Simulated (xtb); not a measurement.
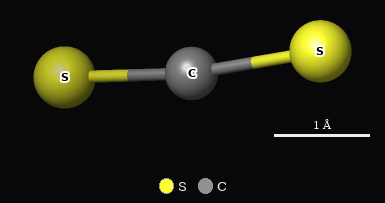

Fig. 1: The structure as given in the input (ball-and-stick view, seen at a tilt). Bond lengths as drawn: C–S 1.53 to 1.55 Å.

## Geometry relaxation, with input and output: CS2 (part 1 of 2)

System: CS2.
Method: GFN2-xTB, ddCOSMO solvent nitromethane (xtb 6.7.1).

## Input file (geom.xyz)
```
3

S      1.38780    -0.11229     0.71173
C      0.06186    -0.04075    -0.04524
S     -1.30008     0.21278    -0.74452
```

## File xcontrol
```
$opt
   exact rf
$end
```

Hardware: 1 thread of Arm Neoverse V1, 24 GiB of memory available, shared host.

Run as:
```bash
xtb geom.xyz --norestart --molden -o loose --cosmo nitromethane --input xcontrol --parallel 1 > geom.out
```

## What the program printed
```
* xtb version 6.7.1
   ID    Z sym.   atoms
    1   16 S      1, 3
    2    6 C      2

           -------------------------------------------------
          |                Calculation Setup                |
           -------------------------------------------------

          program call               : xtb geom.xyz --norestart --molden -o loose --cosmo nitromethane --input xcontrol --parallel 1
          coordinate file            : geom.xyz
          omp threads                :                     1

           -------------------------------------------------
          |                 G F N 2 - x T B                 |
           -------------------------------------------------

      * Hamiltonian:
        H0-scaling (s, p, d)           1.850000    2.230000    2.230000
        zeta-weighting                 0.500000
      * Dispersion:
        s8                             2.700000
        a1                             0.520000
        a2                             5.000000
        s9                             5.000000
      * Repulsion:
        kExp                           1.500000    1.000000
        rExp                           1.000000
      * Coulomb:
        alpha                          2.000000
        third order                    shell-resolved
        anisotropic                    true
        a3                             3.000000
        a5                             4.000000
        cn-shift                       1.200000
        cn-exp                         4.000000
        max-rad                        5.000000

      * Solvation model:               COSMO
        Solvent                        nitromethane
        Parameter file                 internal GFN2-xTB/ALPB+COSMO
        Dielectric constant                3.6562E+01
        Reference state                gsolv [1 M gas/solution]
        Free energy shift                  0.0000E+00 Eh       0.0000E+00 kcal/mol
        Temperature                        2.9815E+02 K
        Density                            1.1400E+00 kg/L
        Solvent mass                       6.1040E+01 g/mol
        vdW Radii scaling                  1.0000E+00
        Surface tension                    1.0000E-05 Eh       1.5569E+01 dyn/cm
        Grid points                               230 per atom

          ...................................................
          :                      SETUP                      :
          :.................................................:
          :  # basis functions                  24          :
          :  # atomic orbitals                  22          :
          :  # shells                            8          :
          :  # electrons                        16          :
          :  max. iterations                   250          :
          :  Hamiltonian                  GFN2-xTB          :
          :  restarted?                      false          :
          :  GBSA solvation                   true          :
          :  PC potential                    false          :
          :  electronic temp.          300.0000000     K    :
          :  accuracy                    1.0000000          :
          :  -> integral cutoff          0.2500000E+02      :
          :  -> integral neglect         0.1000000E-07      :
          :  -> SCF convergence          0.1000000E-05 Eh   :
          :  -> wf. convergence          0.1000000E-03 e    :
          :  Broyden damping             0.4000000          :
          :  net charge                          0          :
          :  unpaired electrons                  0          :
          ...................................................

 iter      E             dE          RMSdq      gap      omega  full diag
   1     -8.6969400 -0.869694E+01  0.601E+00    3.64       0.0  T
   2     -8.7083728 -0.114328E-01  0.285E+00    3.02       1.0  T
   3     -8.7175691 -0.919624E-02  0.256E+00    3.44       1.0  T
   4     -8.7240055 -0.643639E-02  0.139E-01    3.25       1.0  T
   5     -8.7239648  0.406275E-04  0.730E-02    3.27       1.0  T
   6     -8.7239980 -0.331619E-04  0.220E-02    3.26       2.6  T
   7     -8.7239861  0.119213E-04  0.135E-02    3.26       4.3  T
   8     -8.7239916 -0.555137E-05  0.171E-03    3.26      33.7  T
   9     -8.7239918 -0.193950E-06  0.961E-04    3.26      60.1  T
  10     -8.7239916  0.262721E-06  0.131E-04    3.26     441.9  T

   *** convergence criteria satisfied after 10 iterations ***

         #    Occupation            Energy/Eh            Energy/eV
      -------------------------------------------------------------
         1        2.0000           -0.7522224             -20.4690
         2        2.0000           -0.7480662             -20.3559
         3        2.0000           -0.5917677             -16.1028
         4        2.0000           -0.5168805             -14.0650
         5        2.0000           -0.5050591             -13.7434
         6        2.0000           -0.5049800             -13.7412
         7        2.0000           -0.4189319             -11.3997
         8        2.0000           -0.4188181             -11.3966 (HOMO)
         9                         -0.2989064              -8.1337 (LUMO)
        10                         -0.2976941              -8.1007
        11                         -0.1955394              -5.3209
        12                         -0.1074522              -2.9239
        13                         -0.0319844              -0.8703
       ...                                ...                  ...
        22                          1.1763061              32.0089
      -------------------------------------------------------------
                  HL-Gap            0.1199117 Eh            3.2630 eV
             Fermi-level           -0.3588623 Eh           -9.7651 eV

 SCC (total)                   0 d,  0 h,  0 min,  0.010 sec
 SCC setup                      ...        0 min,  0.000 sec (  1.521%)
 Dispersion                     ...        0 min,  0.000 sec (  0.176%)
 classical contributions        ...        0 min,  0.000 sec (  0.048%)
 integral evaluation            ...        0 min,  0.000 sec (  3.817%)
 iterations                     ...        0 min,  0.008 sec ( 74.917%)
 molecular gradient             ...        0 min,  0.001 sec (  9.573%)
 printout                       ...        0 min,  0.001 sec (  9.809%)

         :::::::::::::::::::::::::::::::::::::::::::::::::::::
         ::                     SUMMARY                     ::
         :::::::::::::::::::::::::::::::::::::::::::::::::::::
         :: total energy              -8.627114031656 Eh    ::
         :: w/o Gsasa/hb/shift        -8.609868856292 Eh    ::
         :: gradient norm              0.035038145809 Eh/a0 ::
         :: HOMO-LUMO gap              3.262964120838 eV    ::
         ::.................................................::
         :: SCC energy                -8.723991587623 Eh    ::
         :: -> isotropic ES            0.002351573816 Eh    ::
         :: -> anisotropic ES          0.000333549993 Eh    ::
         :: -> anisotropic XC          0.001410209252 Eh    ::
         :: -> dispersion             -0.001941080091 Eh    ::
         :: -> Gsolv                  -0.017401482608 Eh    ::
         ::    -> Gelec               -0.000156307244 Eh    ::
         ::    -> Gsasa               -0.017245175364 Eh    ::
         ::    -> Ghb                  0.000000000000 Eh    ::
         ::    -> Gshift               0.000000000000 Eh    ::
         :: repulsion energy           0.096877555967 Eh    ::
         :: add. restraining           0.000000000000 Eh    ::
         :: total charge               0.000000000000 e     ::
         :::::::::::::::::::::::::::::::::::::::::::::::::::::

      -----------------------------------------------------------
     |                   =====================                   |
     |                        A N C O P T                        |
     |                   =====================                   |
     |               Approximate Normal Coordinate               |
     |                Rational Function Optimizer                |
      -----------------------------------------------------------

          ...................................................
          :                      SETUP                      :
          :.................................................:
          :   optimization level             loose          :
          :   max. optcycles                   200          :
          :   ANC micro-cycles                  20          :
          :   degrees of freedom                 3          :
          :.................................................:
          :   RF solver                   davidson          :
          :   write xtbopt.log                true          :
          :   linear?                        false          :
          :   energy convergence         0.5000000E-04 Eh   :
          :   grad. convergence          0.4000000E-02 Eh/α :
          :   maximum RF displ.          1.0000000          :
          :   Hlow (freq-cutoff)         0.1000000E-01      :
          :   Hmax (freq-cutoff)         5.0000000          :
          :   S6 in model hess.         20.0000000          :
          ...................................................

generating ANC from exact Hessian ...
Using Lindh-Hessian (1995)
 Shifting diagonal of input Hessian by    0.0000000000000000
 Lowest  eigenvalues of input Hessian
    0.000000    0.000000    0.000000    0.000000    0.000000    0.000000
    0.512195    0.956337    2.845929
 Highest eigenvalues
    0.000000    0.000000    0.000000    0.512195    0.956337    2.845929

........................................................................
.............................. CYCLE    1 ..............................
........................................................................

 iter      E             dE          RMSdq      gap      omega  full diag
   1     -8.7239916 -0.872399E+01  0.240E-05    3.26       0.0  T
   2     -8.7239916 -0.873077E-08  0.150E-05    3.26    3854.4  T
   3     -8.7239916  0.551532E-08  0.905E-06    3.26    6379.2  T
     SCC iter.                  ...        0 min,  0.002 sec
     gradient                   ...        0 min,  0.001 sec
 * total energy  :    -8.6271141 Eh     change       -0.2316806E-07 Eh
   gradient norm :     0.0350378 Eh/α   predicted     0.0000000E+00 (-100.00%)
   displ. norm   :     0.0283260 α      lambda       -0.7940240E-03
   maximum displ.:     0.0194840 α      in ANC's #1, #2, #3, ...

........................................................................
.............................. CYCLE    2 ..............................
........................................................................

 iter      E             dE          RMSdq      gap      omega  full diag
   1     -8.7196992 -0.871970E+01  0.308E-01    3.22       0.0  T
   2     -8.7196763  0.229122E-04  0.119E-01    3.23       1.0  T
   3     -8.7197061 -0.298211E-04  0.651E-02    3.22       1.0  T
   4     -8.7196825  0.235673E-04  0.530E-02    3.23       1.1  T
   5     -8.7196974 -0.148667E-04  0.879E-03    3.23       6.6  T
   6     -8.7196975 -0.600833E-07  0.316E-03    3.23      18.3  T
   7     -8.7196974  0.108776E-06  0.599E-04    3.23      96.4  T
   8     -8.7196973  0.960339E-07  0.190E-04    3.23     303.3  T
     SCC iter.                  ...        0 min,  0.006 sec
     gradient                   ...        0 min,  0.001 sec
 * total energy  :    -8.6276908 Eh     change       -0.5767357E-03 Eh
   gradient norm :     0.0157241 Eh/α   predicted    -0.3973307E-03 ( -31.11%)
   displ. norm   :     0.0342800 α      lambda       -0.4182098E-03
   maximum displ.:     0.0308924 α      in ANC's #1, #2, #3, ...

........................................................................
.............................. CYCLE    3 ..............................
........................................................................

 iter      E             dE          RMSdq      gap      omega  full diag
   1     -8.7165564 -0.871656E+01  0.288E-01    3.20       0.0  T
   2     -8.7165760 -0.196730E-04  0.101E-01    3.21       1.0  T
   3     -8.7165948 -0.188009E-04  0.560E-02    3.20       1.0  T
   4     -8.7165749  0.199713E-04  0.462E-02    3.21       1.3  T
   5     -8.7165886 -0.137176E-04  0.753E-03    3.21       7.7  T
   6     -8.7165887 -0.100301E-06  0.273E-03    3.21      21.2  T
   7     -8.7165886  0.435575E-07  0.545E-04    3.21     105.9  T
   8     -8.7165886  0.495191E-07  0.208E-04    3.21     277.6  T
     SCC iter.                  ...        0 min,  0.005 sec
     gradient                   ...        0 min,  0.001 sec
 * total energy  :    -8.6279516 Eh     change       -0.2608566E-03 Eh
   gradient norm :     0.0067484 Eh/α   predicted    -0.2093509E-03 ( -19.74%)
   displ. norm   :     0.0241746 α      lambda       -0.1231579E-03
   maximum displ.:     0.0239541 α      in ANC's #1, #3, #2, ...

........................................................................
.............................. CYCLE    4 ..............................
........................................................................

 iter      E             dE          RMSdq      gap      omega  full diag
   1     -8.7160763 -0.871608E+01  0.990E-02    3.21       0.0  T
   2     -8.7160826 -0.622898E-05  0.340E-02    3.21       1.7  T
   3     -8.7160851 -0.259149E-05  0.199E-02    3.21       2.9  T
   4     -8.7160800  0.516293E-05  0.130E-02    3.21       4.4  T
   5     -8.7160841 -0.407304E-05  0.248E-03    3.21      23.2  T
   6     -8.7160840  0.571732E-07  0.847E-04    3.21      68.2  T
   7     -8.7160840  0.145328E-07  0.205E-04    3.21     281.0  T
     SCC iter.                  ...        0 min,  0.005 sec
     gradient                   ...        0 min,  0.001 sec
 * total energy  :    -8.6280499 Eh     change       -0.9827937E-04 Eh
   gradient norm :     0.0088585 Eh/α   predicted    -0.6161468E-04 ( -37.31%)
   displ. norm   :     0.0509887 α      lambda       -0.2208287E-03
   maximum displ.:     0.0503266 α      in ANC's #1, #2, #3, ...

........................................................................
.............................. CYCLE    5 ..............................
........................................................................
```

Run time: the xtb run behind this (3 atoms in its input) took 0.09 s (wall time) on one thread of Arm Neoverse V1. The machine was shared with other jobs, which can slow a run.
